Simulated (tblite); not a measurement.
**Run report: C8H7F, geometry relaxation (part 1 of 4)**

C8H7F, computed with GFN2-xTB geometry optimisation, gas phase (tblite 0.8.0).

It belongs to a series of runs on one base structure; here: constitutional isomer.

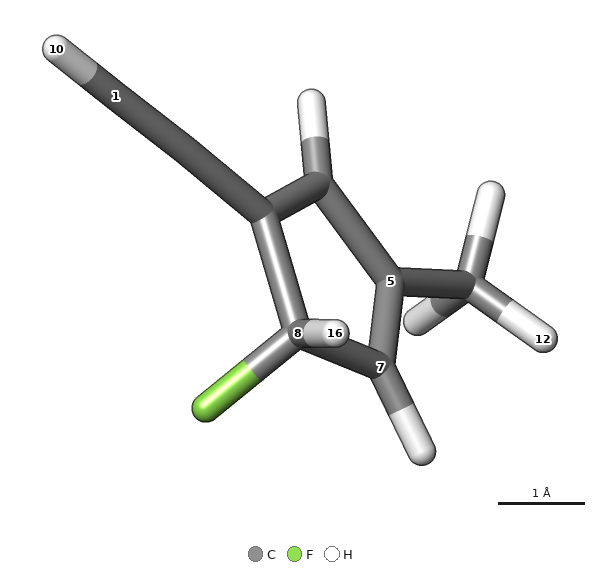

The structure as given in the input (stick view, seen at a tilt; atoms are numbered from 1 in the order of the input). Bond lengths as drawn: C–C 1.21 to 1.50 Å, C–F 1.38 Å and C–H 1.06 to 1.12 Å.

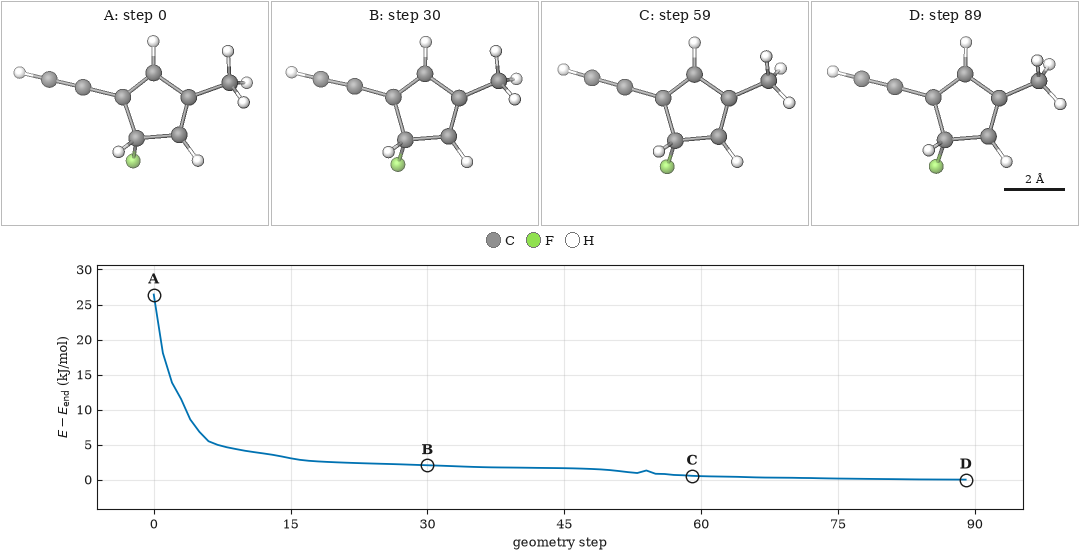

Frames of the relaxation (ball-and-stick view, seen at a tilt) above the curves, on which the letters mark them (steps are counted from 0).

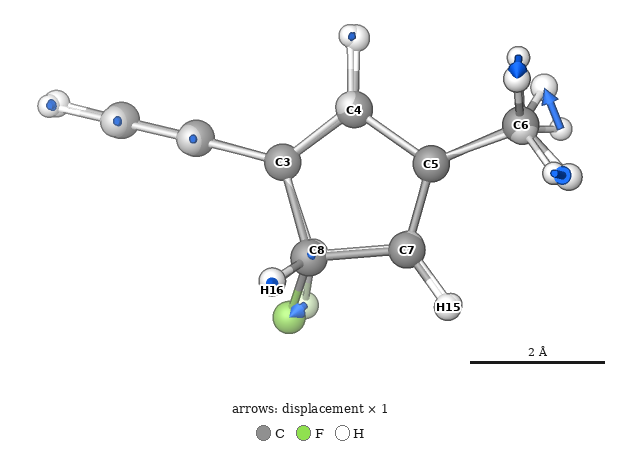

Start (faint) and end (solid) with the displacements as blue arrows, at true length (ball-and-stick view, seen at a tilt). The two geometries are laid on each other by the best rigid fit. The largest move after the best rigid fit is that of H14, 0.67 Å. By element the largest moves are H 0.67 Å, F 0.37 Å, C 0.13 Å. Among the contacts that change: C3–C8 1.482 → 1.518 Å, C5–C7 1.306 → 1.341 Å, C6–H13 1.123 → 1.090 Å, C2–C3 1.424 → 1.399 Å. Among the angles that change: C6–C5–C7 122.9° → 128.2°, C7–C8–F9 108.9° → 114.0°, H12–C6–H13 113.4° → 109.0°. After 89 geometry steps the energy has fallen by 26.4 kJ/mol. The largest force component goes from 2.1 to 0.008 eV/Å. (Atoms are counted from 1 in the order of the input.)

The input and output of the run follow.

### Input
```
{"job": {"kind": "relax", "xc": "GFN2-xTB", "basis": "xTB"}, "charge": 0, "multiplicity": 1}
C      3.651100     0.826800    -0.184700
C      2.479600     0.522400    -0.080000
C      1.112800     0.156300     0.082600
C      0.021400     0.929000     0.032300
C     -1.170400     0.077600     0.256800
C     -2.603400     0.520700     0.280300
C     -0.810100    -1.168300     0.407300
C      0.670400    -1.237000     0.323100
F      1.165000    -1.737500     1.516000
H      4.673200     1.090600    -0.290400
H      0.011000     1.989900    -0.119900
H     -3.245500    -0.274800    -0.122500
H     -2.696700     1.492900    -0.273700
H     -2.862000     0.739700     1.341400
H     -1.436200    -2.050800     0.588900
H      1.032400    -1.868500    -0.501300
```

The first line tells a small driver script what to run in tblite; the rest is the geometry in Å.

Command:
```bash
OMP_NUM_THREADS=1 python <driver script> task.json out
```

### Log
```
step      E/eV     max force
  0    -688.81340    2.308
  1    -688.89996    1.960
  2    -688.94383    1.976
  3    -688.96813    1.573
  4    -688.99830    0.406
  5    -689.01656    0.294
  6    -689.03052    0.402
  7    -689.03588    0.172
  8    -689.03940    0.142
  9    -689.04209    0.189
 10    -689.04462    0.170
 11    -689.04665    0.119
 12    -689.04853    0.140
 13    -689.05053    0.205
 14    -689.05300    0.194
 15    -689.05574    0.140
 16    -689.05802    0.125
 17    -689.05947    0.134
 18    -689.06040    0.110
 19    -689.06111    0.067
 20    -689.06171    0.067
 21    -689.06223    0.074
 22    -689.06270    0.074
 23    -689.06314    0.057
 24    -689.06354    0.054
 25    -689.06391    0.051
 26    -689.06427    0.059
 27    -689.06469    0.051
 28    -689.06516    0.055
 29    -689.06563    0.051
 30    -689.06608    0.049
 31    -689.06651    0.049
 32    -689.06699    0.052
 33    -689.06751    0.063
 34    -689.06803    0.058
 35    -689.06849    0.044
 36    -689.06888    0.041
 37    -689.06916    0.035
 38    -689.06933    0.031
 39    -689.06945    0.029
 40    -689.06959    0.029
 41    -689.06976    0.033
 42    -689.06994    0.033
 43    -689.07009    0.038
 44    -689.07023    0.042
 45    -689.07041    0.041
 46    -689.07068    0.045
 47    -689.07107    0.057
 48    -689.07156    0.062
 49    -689.07222    0.064
 50    -689.07322    0.110
 51    -689.07466    0.141
 52    -689.07627    0.133
 53    -689.07756    0.105
 54    -689.07381    0.271
 55    -689.07867    0.064
 56    -689.07902    0.058
 57    -689.08039    0.085
 58    -689.08089    0.060
 59    -689.08171    0.096
 60    -689.08220    0.057
 61    -689.08254    0.051
 62    -689.08276    0.051
 63    -689.08298    0.045
 64    -689.08322    0.039
 65    -689.08363    0.045
 66    -689.08401    0.035
 67    -689.08427    0.028
 68    -689.08438    0.032
 69    -689.08449    0.037
 70    -689.08461    0.024
 71    -689.08486    0.035
 72    -689.08499    0.039
 73    -689.08529    0.041
 74    -689.08553    0.031
 75    -689.08574    0.036
 76    -689.08588    0.031
 77    -689.08604    0.030
 78    -689.08620    0.027
 79    -689.08635    0.029
 80    -689.08649    0.024
 81    -689.08661    0.044
 82    -689.08675    0.027
 83    -689.08692    0.023
 84    -689.08706    0.020
 85    -689.08711    0.019
 86    -689.08718    0.018
 87    -689.08723    0.018
 88    -689.08728    0.016
 89    -689.08731    0.009
```

### Trajectory as extended XYZ (Å, eV, eV/Å), 51 of the 90 frames kept, from step=0 to step=89
```
16
Properties=species:S:1:pos:R:3:forces:R:3 step=0 energy=-688.81340
C     3.6511    0.8268   -0.1847   -0.9720  -0.2780   0.0660
C     2.4796    0.5224   -0.0800    0.4870   0.1670   0.0440
C     1.1128    0.1563    0.0826    1.0590   0.9070  -0.1080
C     0.0214    0.9290    0.0323   -0.7870  -0.0240   0.1530
C    -1.1704    0.0776    0.2568   -1.0080   2.0160  -0.4960
C    -2.6034    0.5207    0.2803    0.3480   1.2030   0.2370
C    -0.8101   -1.1683    0.4073    0.1850  -2.0630   0.1040
C     0.6704   -1.2370    0.3231    0.5570  -1.2780   0.2950
F     1.1650   -1.7375    1.5160    0.3430  -0.2430  -0.1580
H     4.6732    1.0906   -0.2904   -0.4500  -0.1150   0.0420
H     0.0110    1.9899   -0.1199   -0.1530   0.0900  -0.0640
H    -3.2455   -0.2748   -0.1225    0.1700   0.5690   0.1860
H    -2.6967    1.4929   -0.2737   -0.1930  -1.0230   0.3280
H    -2.8620    0.7397    1.3414   -0.0840  -0.2290  -0.7040
H    -1.4362   -2.0508    0.5889    0.4740   0.6130  -0.0920
H     1.0324   -1.8685   -0.5013    0.0230  -0.3120   0.1670
16
Properties=species:S:1:pos:R:3:forces:R:3 step=2 energy=-688.94383
C     3.6499    0.8258   -0.1853   -1.9040  -0.5040   0.1640
C     2.4719    0.5224   -0.0769    1.6850   0.5880  -0.1030
C     1.1303    0.1753    0.0812   -0.7150  -0.1910   0.1600
C     0.0059    0.9275    0.0359    0.0800   0.0380   0.0210
C    -1.1820    0.0997    0.2473    0.2590  -0.5920  -0.0660
C    -2.5985    0.5472    0.2851    0.0810  -0.1490   0.0110
C    -0.8070   -1.1869    0.4045    0.1040   0.7310  -0.2340
C     0.6835   -1.2627    0.3301    0.1420   0.1780   0.0370
F     1.1762   -1.7458    1.5136    0.4240  -0.3510   0.0630
H     4.6577    1.0865   -0.2890    0.0790   0.0040  -0.0120
H     0.0064    1.9923   -0.1216   -0.1910  -0.0130  -0.0310
H    -3.2395   -0.2573   -0.1165    0.1930   0.5810   0.1860
H    -2.7032    1.4707   -0.2675   -0.2610   0.0740  -0.1680
H    -2.8652    0.7347    1.3254   -0.1720   0.0100  -0.0450
H    -1.4283   -2.0416    0.5879    0.0440   0.0150   0.0170
H     1.0344   -1.8789   -0.4983    0.1520  -0.4190   0.0000
16
Properties=species:S:1:pos:R:3:forces:R:3 step=4 energy=-688.99830
C     3.6377    0.8221   -0.1847   -0.0570  -0.0210  -0.0040
C     2.4758    0.5284   -0.0751   -0.3900   0.0440   0.1020
C     1.1204    0.1746    0.0849    0.1320  -0.0930   0.0840
C     0.0057    0.9288    0.0370   -0.0740   0.0890  -0.0040
C    -1.1797    0.0933    0.2431    0.0110   0.1600  -0.0830
C    -2.5941    0.5484    0.2863    0.1820   0.1090   0.0090
C    -0.8023   -1.1775    0.3987    0.1480  -0.2600  -0.0050
C     0.6903   -1.2623    0.3321    0.1210  -0.0320  -0.0280
F     1.1904   -1.7573    1.5144    0.2810  -0.2130  -0.0970
H     4.6504    1.0841   -0.2884   -0.0880  -0.0400   0.0030
H    -0.0002    1.9923   -0.1228   -0.1630   0.0040  -0.0290
H    -3.2338   -0.2383   -0.1106   -0.0570   0.1810   0.0110
H    -2.7118    1.4688   -0.2712   -0.1620   0.0820  -0.1220
H    -2.8707    0.7343    1.3216   -0.1090   0.0490   0.0510
H    -1.4247   -2.0382    0.5879    0.1440   0.1560  -0.0280
H     1.0390   -1.8925   -0.4971    0.0820  -0.2170   0.1410
16
Properties=species:S:1:pos:R:3:forces:R:3 step=5 energy=-689.01656
C     3.6323    0.8204   -0.1847   -0.1760  -0.0450   0.0130
C     2.4680    0.5315   -0.0720   -0.0430   0.1070   0.0670
C     1.1204    0.1734    0.0880   -0.1170   0.0070   0.0660
C     0.0034    0.9311    0.0376    0.0660  -0.1050   0.0000
C    -1.1794    0.0958    0.2392    0.2180  -0.1930   0.0030
C    -2.5883    0.5524    0.2872    0.0070   0.1720  -0.0050
C    -0.7971   -1.1809    0.3963    0.1180   0.2160  -0.0320
C     0.6961   -1.2641    0.3326    0.0720  -0.1100  -0.0080
F     1.2023   -1.7666    1.5125    0.2120  -0.1390  -0.1490
H     4.6449    1.0821   -0.2880   -0.0810  -0.0340   0.0000
H    -0.0063    1.9925   -0.1240   -0.1310   0.0550  -0.0310
H    -3.2325   -0.2264   -0.1078   -0.1140   0.0320  -0.0440
H    -2.7188    1.4688   -0.2749   -0.0930   0.1110  -0.0870
H    -2.8753    0.7349    1.3204   -0.0460   0.0760   0.0640
H    -1.4199   -2.0330    0.5872    0.0350  -0.0220   0.0020
H     1.0426   -1.9029   -0.4935    0.0720  -0.1260   0.1430
16
Properties=species:S:1:pos:R:3:forces:R:3 step=7 energy=-689.03588
C     3.6192    0.8166   -0.1842   -0.0260   0.0030   0.0110
C     2.4538    0.5411   -0.0639    0.0940   0.0770   0.0480
C     1.1164    0.1713    0.0956   -0.1000   0.0470   0.0040
C     0.0021    0.9326    0.0379    0.0910  -0.1460  -0.0090
C    -1.1732    0.0946    0.2334    0.0400  -0.1300   0.0800
C    -2.5803    0.5649    0.2881   -0.1490   0.0470  -0.0510
C    -0.7839   -1.1803    0.3922   -0.0370   0.1470   0.0670
C     0.7087   -1.2719    0.3338   -0.0060  -0.0530   0.0050
F     1.2310   -1.7876    1.5027    0.0930  -0.0300  -0.1220
H     4.6308    1.0770   -0.2874   -0.0350  -0.0140  -0.0090
H    -0.0220    1.9937   -0.1270   -0.0490   0.0240  -0.0160
H    -3.2348   -0.2051   -0.1051   -0.1070  -0.0920  -0.0730
H    -2.7332    1.4737   -0.2842    0.0640   0.1070   0.0060
H    -2.8835    0.7398    1.3203    0.0830   0.1170   0.0130
H    -1.4106   -2.0263    0.5862   -0.0110  -0.1100   0.0080
H     1.0520   -1.9250   -0.4823    0.0550   0.0080   0.0400
16
Properties=species:S:1:pos:R:3:forces:R:3 step=9 energy=-689.04209
C     3.6159    0.8162   -0.1836    0.0790   0.0290   0.0040
C     2.4512    0.5473   -0.0583   -0.0360   0.0020   0.0440
C     1.1155    0.1703    0.0979   -0.0080   0.0180  -0.0130
C     0.0033    0.9299    0.0369   -0.0610  -0.0270   0.0090
C    -1.1728    0.0915    0.2361   -0.1540   0.1090   0.0060
C    -2.5853    0.5692    0.2852   -0.0140  -0.0550  -0.0300
C    -0.7823   -1.1788    0.3965   -0.0400  -0.1570   0.0950
C     0.7112   -1.2756    0.3339   -0.0150   0.0450   0.0010
F     1.2444   -1.7952    1.4931    0.0750  -0.0300  -0.0060
H     4.6261    1.0751   -0.2879    0.0290   0.0090  -0.0130
H    -0.0291    1.9930   -0.1285   -0.0130  -0.0530  -0.0050
H    -3.2420   -0.2048   -0.1088   -0.0220   0.0420  -0.0050
H    -2.7329    1.4822   -0.2866    0.0780   0.0050   0.0350
H    -2.8806    0.7485    1.3212    0.0630   0.0840  -0.0710
H    -1.4078   -2.0298    0.5862    0.0240  -0.0420   0.0050
H     1.0577   -1.9303   -0.4773    0.0160   0.0210  -0.0560
16
Properties=species:S:1:pos:R:3:forces:R:3 step=11 energy=-689.04665
C     3.6157    0.8173   -0.1823    0.0100   0.0140   0.0140
C     2.4502    0.5530   -0.0512   -0.0340  -0.0210   0.0120
C     1.1142    0.1704    0.0988   -0.0270   0.0160   0.0070
C    -0.0008    0.9258    0.0366   -0.0860  -0.0020   0.0280
C    -1.1792    0.0894    0.2398   -0.0270  -0.0250  -0.0430
C    -2.5914    0.5704    0.2806    0.0920  -0.0150   0.0060
C    -0.7845   -1.1813    0.4061    0.0120  -0.0930   0.0270
C     0.7115   -1.2764    0.3341    0.0070   0.0220   0.0130
F     1.2594   -1.8021    1.4842    0.0330  -0.0030   0.0260
H     4.6256    1.0746   -0.2894    0.0440   0.0180  -0.0080
H    -0.0352    1.9887   -0.1300   -0.0110  -0.0450  -0.0070
H    -3.2506   -0.2034   -0.1128   -0.0020   0.1140   0.0340
H    -2.7262    1.4895   -0.2860    0.0490  -0.0550  -0.0040
H    -2.8736    0.7619    1.3175   -0.0170   0.0330  -0.0570
H    -1.4053   -2.0379    0.5871    0.0160  -0.0230   0.0240
H     1.0627   -1.9310   -0.4772   -0.0600   0.0660  -0.0710
16
Properties=species:S:1:pos:R:3:forces:R:3 step=12 energy=-689.04853
C     3.6156    0.8181   -0.1813   -0.0340   0.0060   0.0190
C     2.4493    0.5552   -0.0476   -0.0030  -0.0140  -0.0070
C     1.1125    0.1712    0.0994   -0.0220   0.0070   0.0240
C    -0.0049    0.9237    0.0373   -0.0360  -0.0100   0.0210
C    -1.1825    0.0871    0.2403    0.0640  -0.1190  -0.0350
C    -2.5919    0.5708    0.2787    0.0840   0.0180   0.0150
C    -0.7852   -1.1839    0.4110    0.0360  -0.0170  -0.0110
C     0.7119   -1.2764    0.3347    0.0130  -0.0040   0.0200
F     1.2673   -1.8055    1.4809    0.0070   0.0190   0.0080
H     4.6262    1.0748   -0.2902    0.0120   0.0110   0.0000
H    -0.0384    1.9856   -0.1309   -0.0230  -0.0180  -0.0090
H    -3.2543   -0.1994   -0.1136   -0.0180   0.0960   0.0310
H    -2.7220    1.4912   -0.2858    0.0440  -0.0440  -0.0400
H    -2.8710    0.7687    1.3141   -0.0410   0.0150  -0.0140
H    -1.4037   -2.0422    0.5881    0.0050  -0.0320   0.0350
H     1.0635   -1.9299   -0.4790   -0.0860   0.0890  -0.0560
16
Properties=species:S:1:pos:R:3:forces:R:3 step=14 energy=-689.05300
C     3.6137    0.8205   -0.1779   -0.0670   0.0000   0.0200
C     2.4463    0.5593   -0.0401    0.0350   0.0040  -0.0340
C     1.1079    0.1731    0.1029    0.0290  -0.0220   0.0530
C    -0.0150    0.9179    0.0400    0.0980  -0.0290  -0.0150
C    -1.1868    0.0758    0.2393    0.1320  -0.1400   0.0210
C    -2.5880    0.5727    0.2755   -0.0060   0.0510   0.0180
C    -0.7841   -1.1932    0.4212    0.0420   0.0660  -0.0550
C     0.7143   -1.2766    0.3375    0.0180  -0.0310   0.0180
F     1.2862   -1.8123    1.4736   -0.0300   0.0360  -0.0320
H     4.6268    1.0756   -0.2920   -0.0820  -0.0110   0.0180
H    -0.0479    1.9778   -0.1336   -0.0550   0.0260  -0.0070
H    -3.2643   -0.1836   -0.1133   -0.0500   0.0080   0.0080
H    -2.7091    1.4924   -0.2888    0.0640   0.0080  -0.1050
H    -2.8677    0.7853    1.3059   -0.0390  -0.0120   0.0690
H    -1.3995   -2.0541    0.5930    0.0020  -0.0450   0.0490
H     1.0595   -1.9217   -0.4870   -0.0870   0.0900  -0.0270
```

Time and hardware: the GFN2-xTB geometry optimisation behind this (16 atoms in its input) took 0.54 s on one thread of Arm Neoverse V1, with a peak memory of 0.18 GiB. The host was shared with other jobs, which can slow a run.
